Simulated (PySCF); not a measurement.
# CH8NO (charge +1): NMR shielding calculation

The run: NMR shielding calculation of CH8NO, charge +1. Method and program: GIAO PBE0/pcSseg-2 NMR shielding, non-relativistic, gas phase (PySCF 2.14.0).

The geometry comes from this level: PBE0-D3(BJ)/def2-SVPD. Figures and captions count atoms from 1; the log counts them from 0 in places.

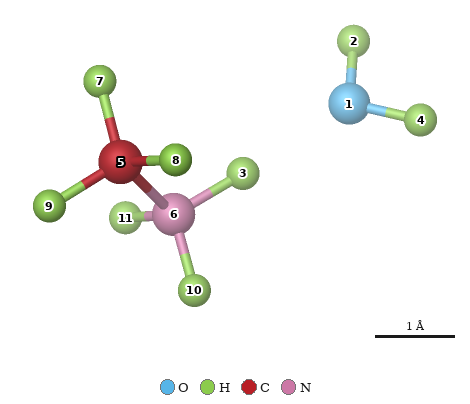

**Figure 1.** The input geometry (ball-and-stick view, seen at a tilt; atoms are numbered from 1 in the order of the input). Bond lengths as drawn: C–H 1.09 Å, C–N 1.49 Å, H–N 1.02 to 1.06 Å and H–O 0.96 Å.

Input file
```
{"job": {"kind": "nmr", "xc": "PBE0", "basis": "pcSseg-2"}, "charge": 1, "multiplicity": 1, "parts": [{"atoms": "0-3", "charge": 1, "multiplicity": 1}, {"atoms": "4-10", "charge": 0, "multiplicity": 1}]}
O      0.502892     0.469772     0.269641
H     -0.438389     0.323557     0.411918
H      1.264563     0.680914    -1.173503
H      0.904664     0.529740     1.143089
C      2.040336    -0.620869    -2.641371
N      1.761054     0.736353    -2.105501
H      1.089701    -1.147527    -2.771445
H      2.663725    -1.158998    -1.920440
H      2.559196    -0.537252    -3.601237
H      2.622458     1.272034    -1.969698
H      1.171198     1.279241    -2.741886
```

The first line tells a small driver script what to run in PySCF; the rest is the geometry in Å.

Launched with:
```bash
OMP_NUM_THREADS=1 python <driver script> task.json out
```

Output
```
coarse grid: 8200 points
cycle   1  E = -172.4879770069  dE =  2.593e-01  |g| = 6.159e-01  |ddm| = 1.828e+00
cycle   2  E = -172.4237678121  dE =  6.421e-02  |g| = 8.653e-01  |ddm| = 6.077e-01
cycle   3  E = -172.5546850820  dE = -1.309e-01  |g| = 4.766e-02  |ddm| = 3.898e-01
cycle   4  E = -172.5550736565  dE = -3.886e-04  |g| = 1.455e-02  |ddm| = 2.863e-02
cycle   5  E = -172.5551196412  dE = -4.598e-05  |g| = 4.312e-03  |ddm| = 1.036e-02
cycle   6  E = -172.5551238556  dE = -4.214e-06  |g| = 3.714e-04  |ddm| = 2.171e-03
final grid: 76384 points
cycle   7  E = -172.5496117116  dE = -8.778e-05  |g| = 7.111e-03  |ddm| = 2.191e-02
cycle   8  E = -172.5496080728  dE =  3.639e-06  |g| = 8.348e-03  |ddm| = 7.261e-03
cycle   9  E = -172.5496225229  dE = -1.445e-05  |g| = 7.137e-04  |ddm| = 3.896e-03
cycle  10  E = -172.5496225968  dE = -7.393e-08  |g| = 3.237e-04  |ddm| = 4.237e-04
cycle  11  E = -172.5496226158  dE = -1.902e-08  |g| = 5.060e-05  |ddm| = 1.458e-04
cycle  12  E = -172.5496226162  dE = -3.656e-10  |g| = 1.939e-05  |ddm| = 2.571e-05
converged SCF energy = -172.5496226162

GIAO shielding tensors (ppm)
atom      isotropic    diamagn.    paramagn.     s11        s22        s33       span
  0 O      314.235     390.378     -76.143    283.638    325.362    333.706     50.068
  1 H       28.652      32.156      -3.504     20.759     22.705     42.492     21.732
  2 H       19.739      29.558      -9.819      6.832      9.894     42.492     35.660
  3 H       28.660      31.211      -2.552     20.788     22.637     42.554     21.766
  4 C      154.529     238.111     -83.582    138.527    139.522    185.538     47.011
  5 N      221.417     312.276     -90.859    217.923    223.015    223.312      5.388
  6 H       28.318      28.666      -0.348     24.343     26.394     34.218      9.875
  7 H       28.291      27.412       0.879     24.304     26.391     34.176      9.872
  8 H       28.253      22.637       5.616     24.009     26.029     34.721     10.713
  9 H       27.515      26.186       1.329     21.222     23.678     37.646     16.424
 10 H       27.500      28.012      -0.513     21.202     23.650     37.647     16.445

== part 1 alone, relaxed ==
coarse grid: 2952 points
cycle   1  E = -76.6453515167  dE =  3.647e-01  |g| = 3.393e-01  |ddm| = 1.062e+00
cycle   2  E = -76.6472756599  dE = -1.924e-03  |g| = 3.288e-01  |ddm| = 2.385e-01
cycle   3  E = -76.6638426583  dE = -1.657e-02  |g| = 5.466e-02  |ddm| = 1.256e-01
cycle   4  E = -76.6643132266  dE = -4.706e-04  |g| = 5.255e-03  |ddm| = 1.794e-02
cycle   5  E = -76.6643165854  dE = -3.359e-06  |g| = 2.519e-04  |ddm| = 2.255e-03
final grid: 27328 points
cycle   6  E = -76.6578716375  dE = -3.973e-05  |g| = 1.273e-03  |ddm| = 9.455e-03
cycle   7  E = -76.6578717311  dE = -9.366e-08  |g| = 7.736e-04  |ddm| = 7.138e-04
cycle   8  E = -76.6578717991  dE = -6.799e-08  |g| = 3.729e-04  |ddm| = 3.300e-04
cycle   9  E = -76.6578718207  dE = -2.160e-08  |g| = 3.348e-05  |ddm| = 1.212e-04
cycle  10  E = -76.6578718209  dE = -1.689e-10  |g| = 2.312e-06  |ddm| = 2.059e-05
converged SCF energy = -76.6578718209

GIAO shielding tensors (ppm)
atom      isotropic    diamagn.    paramagn.     s11        s22        s33       span
  0 O      304.784     381.117     -76.334    272.633    320.858    320.860     48.227
  1 H       23.873      24.692      -0.819     16.596     17.173     37.850     21.254
  2 H       23.873      24.692      -0.819     16.596     17.172     37.850     21.254
  3 H       23.873      24.692      -0.819     16.596     17.172     37.850     21.254

== part 2 alone, relaxed ==
coarse grid: 5248 points
cycle   1  E = -95.7514220904  dE = -2.453e-02  |g| = 3.415e-01  |ddm| = 1.523e+00
cycle   2  E = -95.7362640008  dE =  1.516e-02  |g| = 4.401e-01  |ddm| = 5.604e-01
cycle   3  E = -95.7789700202  dE = -4.271e-02  |g| = 3.348e-02  |ddm| = 3.015e-01
cycle   4  E = -95.7791511310  dE = -1.811e-04  |g| = 1.272e-02  |ddm| = 2.223e-02
cycle   5  E = -95.7791835440  dE = -3.241e-05  |g| = 3.542e-03  |ddm| = 8.060e-03
cycle   6  E = -95.7791863085  dE = -2.765e-06  |g| = 2.860e-04  |ddm| = 1.985e-03
final grid: 49064 points
cycle   7  E = -95.7802581233  dE = -3.968e-05  |g| = 6.023e-03  |ddm| = 1.518e-02
cycle   8  E = -95.7802539385  dE =  4.185e-06  |g| = 7.465e-03  |ddm| = 7.694e-03
cycle   9  E = -95.7802665114  dE = -1.257e-05  |g| = 4.948e-04  |ddm| = 4.310e-03
cycle  10  E = -95.7802665527  dE = -4.130e-08  |g| = 2.152e-04  |ddm| = 3.590e-04
cycle  11  E = -95.7802665622  dE = -9.459e-09  |g| = 2.774e-05  |ddm| = 1.161e-04
cycle  12  E = -95.7802665623  dE = -1.630e-10  |g| = 2.661e-06  |ddm| = 2.118e-05
converged SCF energy = -95.7802665623

GIAO shielding tensors (ppm)
atom      isotropic    diamagn.    paramagn.     s11        s22        s33       span
  0 C      152.172     239.058     -86.886    129.921    142.296    184.300     54.379
  1 N      244.407     313.566     -69.158    210.319    248.034    274.870     64.551
  2 H       28.588      29.384      -0.796     23.631     26.811     35.322     11.691
  3 H       28.842      29.089      -0.247     24.964     27.203     34.360      9.396
  4 H       28.843      29.086      -0.244     24.968     27.202     34.359      9.391
  5 H       31.264      31.358      -0.094     24.225     28.882     40.684     16.458
  6 H       31.264      31.363      -0.098     24.226     28.883     40.685     16.459
```

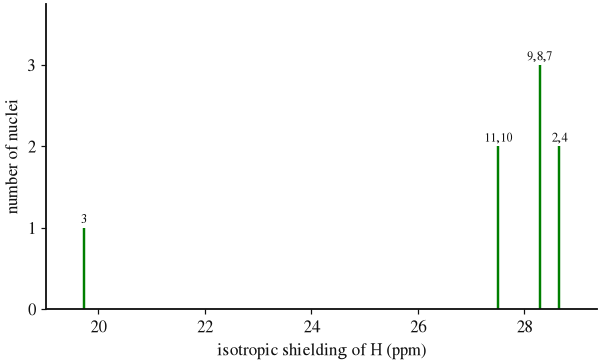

**Figure 2.** Isotropic shieldings of the hydrogen nuclei in this fixed geometry, labelled by atom number; shielding grows to the right, so chemical shift grows to the left. The least shielded is H3 (19.7 ppm), the most shielded H4 (28.7 ppm).

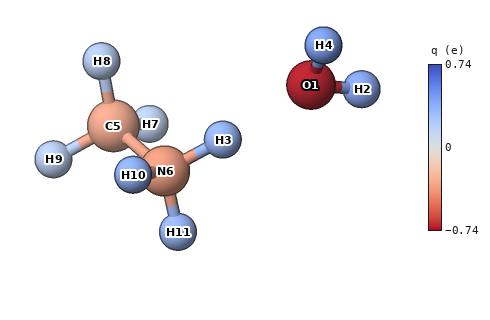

**Figure 3.** IAO charges, as the colour of each atom (ball-and-stick view, seen at a tilt; atoms are numbered from 1 in the order of the input). By element: O −0.70, H +0.20 to +0.40, C −0.33 and N −0.36 e.

Key numbers

- outcome: converged
- total energy: −172.549623 hartree
- HOMO: −14.46 eV
- LUMO: −4.69 eV
- isotropic shielding, O: 314.2 ppm
- isotropic shielding, H: 19.7 to 28.7 ppm
- isotropic shielding, C: 154.5 ppm
- isotropic shielding, N: 221.4 ppm
- hardware: 1 CPU thread, shared host
- wall time: 19 s
- peak memory: 0.77 GiB

Hardware used: one thread of Arm Neoverse V2. The machine was shared with other jobs.
